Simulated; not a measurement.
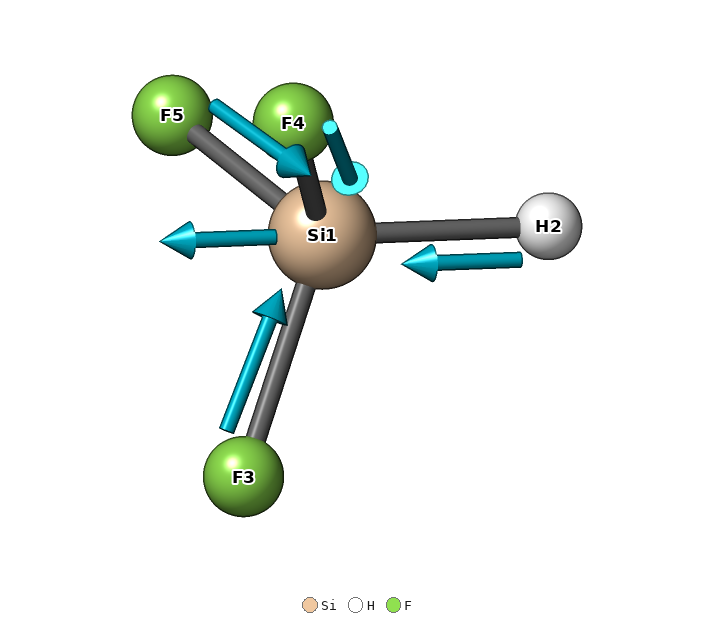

The arrows show one normal mode. Harmonic vibrations computed with RKS PBE0-D4/def2-TZVP at a stationary point of the same level.

Q: Describe the motion.

A: Mostly in-phase stretching of 3 F–Si bonds.

Q: Estimate its harmonic wavenumber.

A: 855 cm⁻¹; it is mode 6 of 9 counted from the lowest.

Timing: the PBE0-D4/def2-TZVP vibrational analysis behind this (5 atoms in its input) needed 9 s of wall time on 4 threads of AMD EPYC 9B45. The host was shared with other jobs. The program was a development build.
